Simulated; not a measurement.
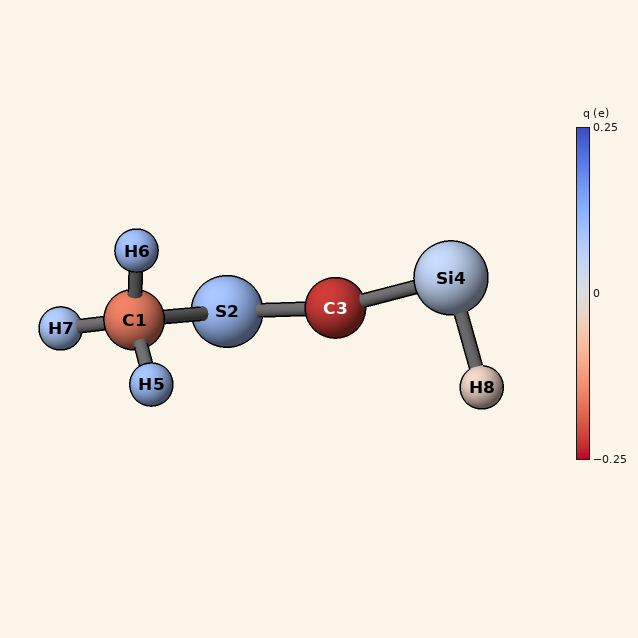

Atoms are coloured by their Mulliken charges. The computed structure is the end point of a PBE-D4/def2-SVP optimisation. No frequency run is at hand to confirm it as a minimum. Method: RKS PBE-D4/def2-SVP.

> Which atom carries the highest charge (most positive or least negative)?

S2, H5, H6 (0.09 e).

> And the lowest?

C3 (−0.22 e).

Give the Mulliken charges atom by atom.

```json
{"atom": "C1", "value (e)": "−0.16"}
{"atom": "S2", "value (e)": "0.09"}
{"atom": "C3", "value (e)": "−0.22"}
{"atom": "Si4", "value (e)": "0.05"}
{"atom": "H5", "value (e)": "0.09"}
{"atom": "H6", "value (e)": "0.09"}
{"atom": "H7", "value (e)": "0.08"}
{"atom": "H8", "value (e)": "−0.03"}
```

Mulliken values depend strongly on the basis set and can even reverse the polarity of a bond.

Cost: the run behind this (8 atoms in its input) took 20 s of wall time on 2 threads of Arm Neoverse V1. The host was shared with other jobs. The program was a development build.
